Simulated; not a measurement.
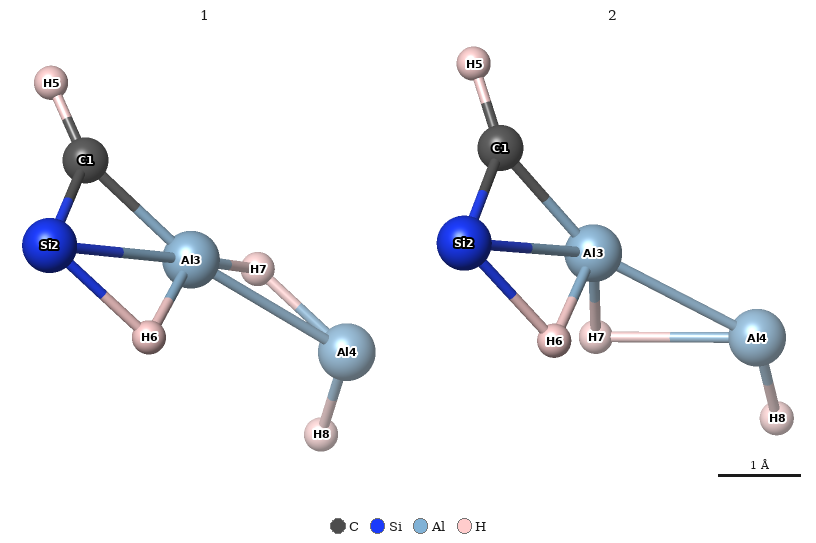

Two geometries of CH$_{4}$Al$_{2}$Si, drawn at one scale. One is the start of a relaxation, the other its converged end. Style: ball-and-stick. Shown from a free direction.

All numbers below come from an electronic-structure code, RKS PBE-D4/def2-SVP. Set-up: force threshold 0.03 eV/Å; at most 250 steps.

Which of the two is the end point?

Structure 2 is the relaxed one. The largest move after the best rigid fit is that of H7, 1.22 Å. By element the largest moves are H 1.22 Å, Al 0.24 Å, C 0.20 Å, Si 0.09 Å. Among the contacts that change: Al4–H7 1.493 → 2.018 Å, Al3–H7 1.520 → 1.725 Å, Al3–Al4 2.558 → 2.461 Å, Si2–H6 1.725 → 1.775 Å. Bond angles that change, for instance: Si2–Al3–H7 169.6° → 132.2°, H6–Al3–H7 141.0° → 103.8°, Al4–Al3–H7 31.6° → 54.3°. After 12 accepted moves (14 points after the start) the energy has fallen by 43.3 kcal/mol. The largest force component goes from 3.5 to 0.022 eV/Å. The line search rejected the trial steps at points 10, 12 of the run, counted from 0. Cost: 19 s on 2 threads of AMD EPYC 7R13 (shared host).
